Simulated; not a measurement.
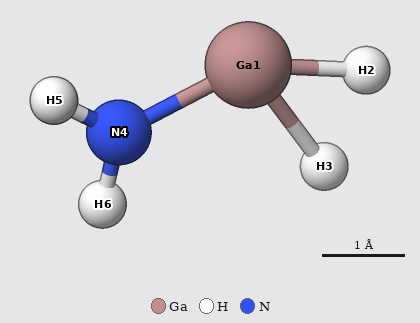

The starting structure (ball-and-stick view, seen at a tilt; atoms are numbered from 1 in the order of the input). Sticks mark near contacts. Bond lengths as drawn: Ga–H 1.53 to 1.86 Å, Ga–N 1.79 Å and H–N 1.01 Å.

GaNH4: molecular dynamics (part 1 of 4)

System: GaNH4.
Method: RKS CAM-B3LYP-D4/def2-SVP.

It belongs to a series of runs on one base structure; here: dynamics from the highest image of the converged band. Figures and captions count atoms from 1; the log counts them from 0 in places.

**Input**
```yaml
crystal:
  periodic: [false, false, false]
  atoms:
    - { symbol: Ga, position_ang: [-0.31331, -0.350469, 0.563497] }
    - { symbol: H, position_ang: [1.122333, -0.206034, 1.073559] }
    - { symbol: H, position_ang: [1.221894, 0.406051, -0.170562] }
    - { symbol: "N", position_ang: [-1.434847, -0.014779, -0.790362] }
    - { symbol: H, position_ang: [-2.407049, -0.292471, -0.756934] }
    - { symbol: H, position_ang: [-1.182922, 0.457703, -1.647699] }
basis:
  gaussian: { orbitals: def2-SVP }
hamiltonian:
  xc: cam_b3lyp
  dispersion: d4
md:
  timestep: 0.5
  n_steps: 200
  ensemble: nve
  temperature: 300.0
  initial_velocities: maxwell_boltzmann
  seed: 6090
```

Command:
```bash
dft run input.yaml --threads 2 --pin off --max-ram 3072MiB --backend cpu --events-out ev --progress --plain --runs-dir out
```

**Log**
```
Engine: dft, aarch64-unknown-linux-gnu
Functional definition: CAM-B3LYP
  parameter alpha = 0.19
  parameter beta = 0.46
  parameter omega = 0.33/bohr
  parameter ac = 0.81
  exchange = (1 - alpha - beta)*b88_x + beta*b88_x_sr(omega) + alpha*exact_x + beta*exact_x_lr(omega)
  correlation = (1 - ac)*vwn5_c + ac*lyp_c
720 factors; integrals over basis functions are off by at most 2.9e-4 eV
213 factors; integrals over basis functions are off by at most 2.4e-6 eV
mean field evaluation 1: about -53919.4394 eV, gradient 5.2e1 eV
mean field evaluation 2: about -53911.5927 eV, gradient 7.7e1 eV
mean field evaluation 4: about -53924.7846 eV, gradient 2.8e0 eV
mean field evaluation 8: about -53924.8070 eV, gradient 5.0e-2 eV
mean field evaluation 16: about -53924.8070 eV, gradient 2.9e-5 eV
mean field -53924.80699259 eV, -1981.7001054306 hartree, gradient 2.9e-5 eV, S^2 0.000000; 0 other end points of the search recorded, 0 dependent functions left out
the calculation of the forces begins
reference -53924.80709556 eV, -1981.7001092148 hartree; 21, 21 occupied and 45, 45 virtual orbitals, 720 factors
md step     0: t =     0.00 fs  T =   300.0 K  F+E_penalty+E_count = -53924.87116674 eV  E_kin = 0.155112 eV  conserved = -53924.71605474 eV  (27 SCF iters)
these checks for a lower state are left out or cut short: starts, cluster_reference, orbital_swaps, neighbouring_geometries, increment
720 factors; integrals over basis functions are off by at most 2.9e-4 eV
213 factors; integrals over basis functions are off by at most 2.4e-6 eV
mean field -53924.80499718 eV, -1981.7000321007 hartree, gradient 4.6e-5 eV, S^2 0.000000; 0 other end points of the search recorded, 0 dependent functions left out
the calculation of the forces begins
reference -53924.80510034 eV, -1981.7000358916 hartree; 21, 21 occupied and 45, 45 virtual orbitals, 720 factors
md step     1: t =     0.50 fs  T =   295.4 K  F+E_penalty+E_count = -53924.86874167 eV  E_kin = 0.152711 eV  conserved = -53924.71603078 eV  (27 SCF iters)
[... from here on the SCF iterations and repeated set-up lines of each step are left out, up to the last step ...]
md step     2: t =     1.00 fs  T =   282.1 K  F+E_penalty+E_count = -53924.86176525 eV  E_kin = 0.145838 eV  conserved = -53924.71592752 eV  (27 SCF iters)
md step     3: t =     1.50 fs  T =   263.3 K  F+E_penalty+E_count = -53924.85192029 eV  E_kin = 0.136130 eV  conserved = -53924.71579028 eV  (28 SCF iters)
md step     4: t =     2.00 fs  T =   243.2 K  F+E_penalty+E_count = -53924.84142413 eV  E_kin = 0.125757 eV  conserved = -53924.71566721 eV  (29 SCF iters)
md step     5: t =     2.50 fs  T =   225.7 K  F+E_penalty+E_count = -53924.83226623 eV  E_kin = 0.116673 eV  conserved = -53924.71559315 eV  (29 SCF iters)
md step     6: t =     3.00 fs  T =   212.9 K  F+E_penalty+E_count = -53924.82564368 eV  E_kin = 0.110060 eV  conserved = -53924.71558319 eV  (29 SCF iters)
md step     7: t =     3.50 fs  T =   205.2 K  F+E_penalty+E_count = -53924.82171779 eV  E_kin = 0.106087 eV  conserved = -53924.71563035 eV  (29 SCF iters)
md step     8: t =     4.00 fs  T =   201.2 K  F+E_penalty+E_count = -53924.81973071 eV  E_kin = 0.104024 eV  conserved = -53924.71570671 eV  (29 SCF iters)
md step     9: t =     4.50 fs  T =   198.6 K  F+E_penalty+E_count = -53924.81846082 eV  E_kin = 0.102692 eV  conserved = -53924.71576868 eV  (28 SCF iters)
md step    10: t =     5.00 fs  T =   195.6 K  F+E_penalty+E_count = -53924.81692009 eV  E_kin = 0.101150 eV  conserved = -53924.71576977 eV  (28 SCF iters)
md step    11: t =     5.50 fs  T =   192.2 K  F+E_penalty+E_count = -53924.81507944 eV  E_kin = 0.099397 eV  conserved = -53924.71568210 eV  (28 SCF iters)
md step    12: t =     6.00 fs  T =   191.0 K  F+E_penalty+E_count = -53924.81428804 eV  E_kin = 0.098770 eV  conserved = -53924.71551781 eV  (27 SCF iters)
md step    13: t =     6.50 fs  T =   196.8 K  F+E_penalty+E_count = -53924.81706841 eV  E_kin = 0.101735 eV  conserved = -53924.71533368 eV  (27 SCF iters)
md step    14: t =     7.00 fs  T =   214.8 K  F+E_penalty+E_count = -53924.82624529 eV  E_kin = 0.111042 eV  conserved = -53924.71520307 eV  (29 SCF iters)
md step    15: t =     7.50 fs  T =   248.9 K  F+E_penalty+E_count = -53924.84384305 eV  E_kin = 0.128676 eV  conserved = -53924.71516696 eV  (28 SCF iters)
md step    16: t =     8.00 fs  T =   300.3 K  F+E_penalty+E_count = -53924.87048401 eV  E_kin = 0.155284 eV  conserved = -53924.71519982 eV  (28 SCF iters)
md step    17: t =     8.50 fs  T =   368.5 K  F+E_penalty+E_count = -53924.90577746 eV  E_kin = 0.190554 eV  conserved = -53924.71522349 eV  (27 SCF iters)
md step    18: t =     9.00 fs  T =   453.3 K  F+E_penalty+E_count = -53924.94950663 eV  E_kin = 0.234349 eV  conserved = -53924.71515795 eV  (27 SCF iters, 3 dispersion substeps)
md step    19: t =     9.50 fs  T =   556.9 K  F+E_penalty+E_count = -53925.00288327 eV  E_kin = 0.287917 eV  conserved = -53924.71496637 eV  (28 SCF iters, 3 dispersion substeps)
md step    20: t =    10.00 fs  T =   685.6 K  F+E_penalty+E_count = -53925.06914259 eV  E_kin = 0.354462 eV  conserved = -53924.71468063 eV  (27 SCF iters, 3 dispersion substeps)
md step    21: t =    10.50 fs  T =   848.4 K  F+E_penalty+E_count = -53925.15307070 eV  E_kin = 0.438659 eV  conserved = -53924.71441133 eV  (27 SCF iters, 3 dispersion substeps)
md step    22: t =    11.00 fs  T =  1053.9 K  F+E_penalty+E_count = -53925.25928973 eV  E_kin = 0.544930 eV  conserved = -53924.71436012 eV  (28 SCF iters, 3 dispersion substeps)
md step    23: t =    11.50 fs  T =  1304.7 K  F+E_penalty+E_count = -53925.38940921 eV  E_kin = 0.674588 eV  conserved = -53924.71482163 eV  (27 SCF iters, 3 dispersion substeps)
md step    24: t =    12.00 fs  T =  1590.9 K  F+E_penalty+E_count = -53925.53872118 eV  E_kin = 0.822534 eV  conserved = -53924.71618675 eV  (27 SCF iters, 3 dispersion substeps)
md step    25: t =    12.50 fs  T =  1879.4 K  F+E_penalty+E_count = -53925.69047025 eV  E_kin = 0.971728 eV  conserved = -53924.71874267 eV  (27 SCF iters, 3 dispersion substeps)
md step    26: t =    13.00 fs  T =  2109.1 K  F+E_penalty+E_count = -53925.81220699 eV  E_kin = 1.090475 eV  conserved = -53924.72173197 eV  (27 SCF iters, 3 dispersion substeps)
md step    27: t =    13.50 fs  T =  2220.7 K  F+E_penalty+E_count = -53925.87050958 eV  E_kin = 1.148175 eV  conserved = -53924.72233417 eV  (27 SCF iters, 3 dispersion substeps)
md step    28: t =    14.00 fs  T =  2233.2 K  F+E_penalty+E_count = -53925.87207964 eV  E_kin = 1.154678 eV  conserved = -53924.71740206 eV  (27 SCF iters, 3 dispersion substeps)
md step    29: t =    14.50 fs  T =  2297.3 K  F+E_penalty+E_count = -53925.89885345 eV  E_kin = 1.187806 eV  conserved = -53924.71104784 eV  (28 SCF iters, 3 dispersion substeps)
md step    30: t =    15.00 fs  T =  2568.1 K  F+E_penalty+E_count = -53926.04083976 eV  E_kin = 1.327790 eV  conserved = -53924.71304965 eV  (27 SCF iters, 3 dispersion substeps)
md step    31: t =    15.50 fs  T =  2995.7 K  F+E_penalty+E_count = -53926.26951192 eV  E_kin = 1.548884 eV  conserved = -53924.72062803 eV  (27 SCF iters, 3 dispersion substeps)
md step    32: t =    16.00 fs  T =  3381.6 K  F+E_penalty+E_count = -53926.47262256 eV  E_kin = 1.748448 eV  conserved = -53924.72417437 eV  (26 SCF iters, 3 dispersion substeps)
md step    33: t =    16.50 fs  T =  3602.1 K  F+E_penalty+E_count = -53926.58521300 eV  E_kin = 1.862450 eV  conserved = -53924.72276266 eV  (25 SCF iters, 3 dispersion substeps)
md step    34: t =    17.00 fs  T =  3670.1 K  F+E_penalty+E_count = -53926.61741350 eV  E_kin = 1.897582 eV  conserved = -53924.71983151 eV  (26 SCF iters, 3 dispersion substeps)
md step    35: t =    17.50 fs  T =  3657.9 K  F+E_penalty+E_count = -53926.60874858 eV  E_kin = 1.891289 eV  conserved = -53924.71745963 eV  (27 SCF iters, 3 dispersion substeps)
md step    36: t =    18.00 fs  T =  3628.4 K  F+E_penalty+E_count = -53926.59190032 eV  E_kin = 1.876035 eV  conserved = -53924.71586512 eV  (27 SCF iters, 3 dispersion substeps)
md step    37: t =    18.50 fs  T =  3627.2 K  F+E_penalty+E_count = -53926.59015211 eV  E_kin = 1.875407 eV  conserved = -53924.71474503 eV  (27 SCF iters, 3 dispersion substeps)
md step    38: t =    19.00 fs  T =  3687.0 K  F+E_penalty+E_count = -53926.62058733 eV  E_kin = 1.906331 eV  conserved = -53924.71425624 eV  (27 SCF iters, 3 dispersion substeps)
md step    39: t =    19.50 fs  T =  3824.8 K  F+E_penalty+E_count = -53926.69210759 eV  E_kin = 1.977594 eV  conserved = -53924.71451353 eV  (27 SCF iters, 3 dispersion substeps)
md step    40: t =    20.00 fs  T =  4029.8 K  F+E_penalty+E_count = -53926.79947136 eV  E_kin = 2.083577 eV  conserved = -53924.71589403 eV  (26 SCF iters, 3 dispersion substeps)
md step    41: t =    20.50 fs  T =  4252.1 K  F+E_penalty+E_count = -53926.91686457 eV  E_kin = 2.198530 eV  conserved = -53924.71833476 eV  (25 SCF iters, 3 dispersion substeps)
md step    42: t =    21.00 fs  T =  4435.0 K  F+E_penalty+E_count = -53927.01504942 eV  E_kin = 2.293081 eV  conserved = -53924.72196845 eV  (26 SCF iters, 3 dispersion substeps)
md step    43: t =    21.50 fs  T =  4487.7 K  F+E_penalty+E_count = -53927.04551603 eV  E_kin = 2.320328 eV  conserved = -53924.72518790 eV  (26 SCF iters, 3 dispersion substeps)
md step    44: t =    22.00 fs  T =  4344.1 K  F+E_penalty+E_count = -53926.96911206 eV  E_kin = 2.246059 eV  conserved = -53924.72305294 eV  (26 SCF iters, 3 dispersion substeps)
md step    45: t =    22.50 fs  T =  4102.1 K  F+E_penalty+E_count = -53926.83457840 eV  E_kin = 2.120927 eV  conserved = -53924.71365142 eV  (26 SCF iters, 3 dispersion substeps)
md step    46: t =    23.00 fs  T =  4013.6 K  F+E_penalty+E_count = -53926.78381776 eV  E_kin = 2.075214 eV  conserved = -53924.70860344 eV  (27 SCF iters, 3 dispersion substeps)
md step    47: t =    23.50 fs  T =  4196.5 K  F+E_penalty+E_count = -53926.88622197 eV  E_kin = 2.169746 eV  conserved = -53924.71647576 eV  (27 SCF iters, 3 dispersion substeps)
md step    48: t =    24.00 fs  T =  4462.4 K  F+E_penalty+E_count = -53927.03170959 eV  E_kin = 2.307216 eV  conserved = -53924.72449383 eV  (26 SCF iters, 3 dispersion substeps)
md step    49: t =    24.50 fs  T =  4581.1 K  F+E_penalty+E_count = -53927.09329958 eV  E_kin = 2.368631 eV  conserved = -53924.72466826 eV  (25 SCF iters, 3 dispersion substeps)
md step    50: t =    25.00 fs  T =  4508.2 K  F+E_penalty+E_count = -53927.05171895 eV  E_kin = 2.330907 eV  conserved = -53924.72081180 eV  (25 SCF iters, 3 dispersion substeps)
md step    51: t =    25.50 fs  T =  4334.5 K  F+E_penalty+E_count = -53926.95847536 eV  E_kin = 2.241087 eV  conserved = -53924.71738822 eV  (25 SCF iters, 3 dispersion substeps)
md step    52: t =    26.00 fs  T =  4147.6 K  F+E_penalty+E_count = -53926.85927851 eV  E_kin = 2.144450 eV  conserved = -53924.71482900 eV  (26 SCF iters, 3 dispersion substeps)
md step    53: t =    26.50 fs  T =  4016.3 K  F+E_penalty+E_count = -53926.79015779 eV  E_kin = 2.076585 eV  conserved = -53924.71357247 eV  (26 SCF iters, 3 dispersion substeps)
md step    54: t =    27.00 fs  T =  3986.1 K  F+E_penalty+E_count = -53926.77434365 eV  E_kin = 2.060972 eV  conserved = -53924.71337120 eV  (26 SCF iters, 3 dispersion substeps)
md step    55: t =    27.50 fs  T =  4064.3 K  F+E_penalty+E_count = -53926.81549281 eV  E_kin = 2.101417 eV  conserved = -53924.71407595 eV  (26 SCF iters, 3 dispersion substeps)
md step    56: t =    28.00 fs  T =  4226.5 K  F+E_penalty+E_count = -53926.90118571 eV  E_kin = 2.185268 eV  conserved = -53924.71591743 eV  (26 SCF iters, 3 dispersion substeps)
md step    57: t =    28.50 fs  T =  4412.2 K  F+E_penalty+E_count = -53927.00002109 eV  E_kin = 2.281292 eV  conserved = -53924.71872950 eV  (25 SCF iters, 3 dispersion substeps)
md step    58: t =    29.00 fs  T =  4549.5 K  F+E_penalty+E_count = -53927.07496925 eV  E_kin = 2.352258 eV  conserved = -53924.72271113 eV  (25 SCF iters, 3 dispersion substeps)
md step    59: t =    29.50 fs  T =  4536.1 K  F+E_penalty+E_count = -53927.07079441 eV  E_kin = 2.345343 eV  conserved = -53924.72545162 eV  (23 SCF iters, 3 dispersion substeps)
md step    60: t =    30.00 fs  T =  4326.9 K  F+E_penalty+E_count = -53926.95897851 eV  E_kin = 2.237185 eV  conserved = -53924.72179392 eV  (24 SCF iters, 3 dispersion substeps)
md step    61: t =    30.50 fs  T =  4060.5 K  F+E_penalty+E_count = -53926.81095283 eV  E_kin = 2.099455 eV  conserved = -53924.71149807 eV  (26 SCF iters, 3 dispersion substeps)
md step    62: t =    31.00 fs  T =  4003.9 K  F+E_penalty+E_count = -53926.77871099 eV  E_kin = 2.070178 eV  conserved = -53924.70853320 eV  (26 SCF iters, 3 dispersion substeps)
md step    63: t =    31.50 fs  T =  4225.4 K  F+E_penalty+E_count = -53926.90276881 eV  E_kin = 2.184681 eV  conserved = -53924.71808819 eV  (26 SCF iters, 3 dispersion substeps)
md step    64: t =    32.00 fs  T =  4492.2 K  F+E_penalty+E_count = -53927.04788310 eV  E_kin = 2.322631 eV  conserved = -53924.72525167 eV  (25 SCF iters, 3 dispersion substeps)
md step    65: t =    32.50 fs  T =  4586.4 K  F+E_penalty+E_count = -53927.09578849 eV  E_kin = 2.371360 eV  conserved = -53924.72442839 eV  (25 SCF iters, 3 dispersion substeps)
md step    66: t =    33.00 fs  T =  4489.9 K  F+E_penalty+E_count = -53927.04177953 eV  E_kin = 2.321438 eV  conserved = -53924.72034152 eV  (25 SCF iters, 3 dispersion substeps)
md step    67: t =    33.50 fs  T =  4300.5 K  F+E_penalty+E_count = -53926.94042488 eV  E_kin = 2.223535 eV  conserved = -53924.71688962 eV  (26 SCF iters, 3 dispersion substeps)
md step    68: t =    34.00 fs  T =  4110.8 K  F+E_penalty+E_count = -53926.83987239 eV  E_kin = 2.125435 eV  conserved = -53924.71443783 eV  (25 SCF iters, 3 dispersion substeps)
md step    69: t =    34.50 fs  T =  3992.7 K  F+E_penalty+E_count = -53926.77765804 eV  E_kin = 2.064372 eV  conserved = -53924.71328565 eV  (25 SCF iters, 3 dispersion substeps)
md step    70: t =    35.00 fs  T =  3985.1 K  F+E_penalty+E_count = -53926.77364071 eV  E_kin = 2.060435 eV  conserved = -53924.71320556 eV  (25 SCF iters, 3 dispersion substeps)
md step    71: t =    35.50 fs  T =  4090.5 K  F+E_penalty+E_count = -53926.82915199 eV  E_kin = 2.114969 eV  conserved = -53924.71418256 eV  (26 SCF iters, 3 dispersion substeps)
md step    72: t =    36.00 fs  T =  4276.4 K  F+E_penalty+E_count = -53926.92753532 eV  E_kin = 2.211093 eV  conserved = -53924.71644256 eV  (25 SCF iters, 3 dispersion substeps)
md step    73: t =    36.50 fs  T =  4475.0 K  F+E_penalty+E_count = -53927.03356205 eV  E_kin = 2.313745 eV  conserved = -53924.71981709 eV  (25 SCF iters, 3 dispersion substeps)
md step    74: t =    37.00 fs  T =  4594.0 K  F+E_penalty+E_count = -53927.09931742 eV  E_kin = 2.375299 eV  conserved = -53924.72401874 eV  (25 SCF iters, 3 dispersion substeps)
md step    75: t =    37.50 fs  T =  4530.3 K  F+E_penalty+E_count = -53927.06787607 eV  E_kin = 2.342345 eV  conserved = -53924.72553124 eV  (25 SCF iters, 3 dispersion substeps)
md step    76: t =    38.00 fs  T =  4281.8 K  F+E_penalty+E_count = -53926.93316500 eV  E_kin = 2.213885 eV  conserved = -53924.71927974 eV  (25 SCF iters, 3 dispersion substeps)
md step    77: t =    38.50 fs  T =  4048.0 K  F+E_penalty+E_count = -53926.80206279 eV  E_kin = 2.092967 eV  conserved = -53924.70909566 eV  (26 SCF iters, 3 dispersion substeps)
md step    78: t =    39.00 fs  T =  4080.4 K  F+E_penalty+E_count = -53926.82015218 eV  E_kin = 2.109716 eV  conserved = -53924.71043573 eV  (26 SCF iters, 3 dispersion substeps)
md step    79: t =    39.50 fs  T =  4348.4 K  F+E_penalty+E_count = -53926.96924095 eV  E_kin = 2.248319 eV  conserved = -53924.72092146 eV  (25 SCF iters, 3 dispersion substeps)
md step    80: t =    40.00 fs  T =  4586.0 K  F+E_penalty+E_count = -53927.09671338 eV  E_kin = 2.371137 eV  conserved = -53924.72557652 eV  (24 SCF iters, 3 dispersion substeps)
md step    81: t =    40.50 fs  T =  4629.8 K  F+E_penalty+E_count = -53927.11705749 eV  E_kin = 2.393817 eV  conserved = -53924.72324065 eV  (25 SCF iters, 3 dispersion substeps)
md step    82: t =    41.00 fs  T =  4508.4 K  F+E_penalty+E_count = -53927.05016634 eV  E_kin = 2.331034 eV  conserved = -53924.71913226 eV  (24 SCF iters, 3 dispersion substeps)
md step    83: t =    41.50 fs  T =  4325.1 K  F+E_penalty+E_count = -53926.95228450 eV  E_kin = 2.236224 eV  conserved = -53924.71606032 eV  (25 SCF iters, 3 dispersion substeps)
md step    84: t =    42.00 fs  T =  4165.6 K  F+E_penalty+E_count = -53926.86793127 eV  E_kin = 2.153761 eV  conserved = -53924.71417066 eV  (26 SCF iters, 3 dispersion substeps)
md step    85: t =    42.50 fs  T =  4089.0 K  F+E_penalty+E_count = -53926.82756933 eV  E_kin = 2.114161 eV  conserved = -53924.71340860 eV  (26 SCF iters, 3 dispersion substeps)
md step    86: t =    43.00 fs  T =  4120.4 K  F+E_penalty+E_count = -53926.84400686 eV  E_kin = 2.130435 eV  conserved = -53924.71357176 eV  (25 SCF iters, 3 dispersion substeps)
md step    87: t =    43.50 fs  T =  4254.2 K  F+E_penalty+E_count = -53926.91436284 eV  E_kin = 2.199584 eV  conserved = -53924.71477867 eV  (26 SCF iters, 3 dispersion substeps)
md step    88: t =    44.00 fs  T =  4450.4 K  F+E_penalty+E_count = -53927.01831886 eV  E_kin = 2.301013 eV  conserved = -53924.71730550 eV  (25 SCF iters, 3 dispersion substeps)
md step    89: t =    44.50 fs  T =  4635.4 K  F+E_penalty+E_count = -53927.11783297 eV  E_kin = 2.396683 eV  conserved = -53924.72114966 eV  (25 SCF iters, 3 dispersion substeps)
md step    90: t =    45.00 fs  T =  4705.5 K  F+E_penalty+E_count = -53927.15803240 eV  E_kin = 2.432956 eV  conserved = -53924.72507666 eV  (25 SCF iters, 3 dispersion substeps)
md step    91: t =    45.50 fs  T =  4574.5 K  F+E_penalty+E_count = -53927.08979982 eV  E_kin = 2.365218 eV  conserved = -53924.72458200 eV  (25 SCF iters, 3 dispersion substeps)
md step    92: t =    46.00 fs  T =  4299.7 K  F+E_penalty+E_count = -53926.93891396 eV  E_kin = 2.223104 eV  conserved = -53924.71580977 eV  (25 SCF iters, 3 dispersion substeps)
md step    93: t =    46.50 fs  T =  4129.7 K  F+E_penalty+E_count = -53926.84315200 eV  E_kin = 2.135201 eV  conserved = -53924.70795074 eV  (26 SCF iters, 3 dispersion substeps)
md step    94: t =    47.00 fs  T =  4250.9 K  F+E_penalty+E_count = -53926.91188055 eV  E_kin = 2.197894 eV  conserved = -53924.71398661 eV  (26 SCF iters, 3 dispersion substeps)
md step    95: t =    47.50 fs  T =  4522.5 K  F+E_penalty+E_count = -53927.06192538 eV  E_kin = 2.338304 eV  conserved = -53924.72362101 eV  (25 SCF iters, 3 dispersion substeps)
md step    96: t =    48.00 fs  T =  4682.4 K  F+E_penalty+E_count = -53927.14628947 eV  E_kin = 2.420970 eV  conserved = -53924.72531971 eV  (25 SCF iters, 3 dispersion substeps)
md step    97: t =    48.50 fs  T =  4640.9 K  F+E_penalty+E_count = -53927.12127921 eV  E_kin = 2.399530 eV  conserved = -53924.72174894 eV  (25 SCF iters, 3 dispersion substeps)
md step    98: t =    49.00 fs  T =  4469.7 K  F+E_penalty+E_count = -53927.02878563 eV  E_kin = 2.311037 eV  conserved = -53924.71774887 eV  (25 SCF iters, 3 dispersion substeps)
md step    99: t =    49.50 fs  T =  4274.9 K  F+E_penalty+E_count = -53926.92535449 eV  E_kin = 2.210319 eV  conserved = -53924.71503529 eV  (26 SCF iters, 3 dispersion substeps)
md step   100: t =    50.00 fs  T =  4134.8 K  F+E_penalty+E_count = -53926.85151370 eV  E_kin = 2.137880 eV  conserved = -53924.71363327 eV  (26 SCF iters, 3 dispersion substeps)
md step   101: t =    50.50 fs  T =  4094.7 K  F+E_penalty+E_count = -53926.83043630 eV  E_kin = 2.117119 eV  conserved = -53924.71331748 eV  (25 SCF iters, 3 dispersion substeps)
```

Time and hardware: the CAM-B3LYP-D4/def2-SVP dynamics run behind this (6 atoms in its input) took 3.6 min of wall time on 2 threads of Arm Neoverse V1, with a peak memory of 0.13 GiB. The host was shared, and the program was a development build.
